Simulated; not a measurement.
# Na interstitial in GaAs: how the atoms around it move

A Na interstitial in GaAs, a crystal with space group F4̄3m: neutral, in a supercell of 55 atoms whose total spin moment was set to 1 μB. The atoms were relaxed with r²SCAN.

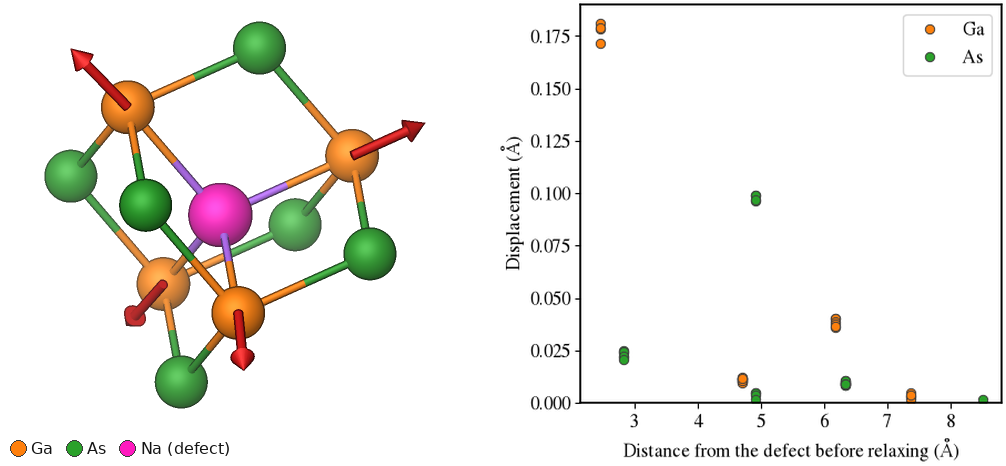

Left: the surroundings of the defect before relaxing, with arrows 8 times as long as the displacements. Right: how far each other atom moves.

The nearest neighbours of the Na atom are four Ga. Their distance from it grows from 2.45 to 2.63 Å on average. The largest displacement of another atom is 0.18 Å; beyond 6.0 Å, half the shortest distance between a defect and its periodic image, no atom moves by more than 0.05 Å.

Measured cost: 57 min on 4 threads of Arm Neoverse V1, shared host (relaxation of atoms, r2SCAN, spin-polarised, NaGa27As27, 55 atoms, k-mesh 2×2×2, cutoff 500 eV).
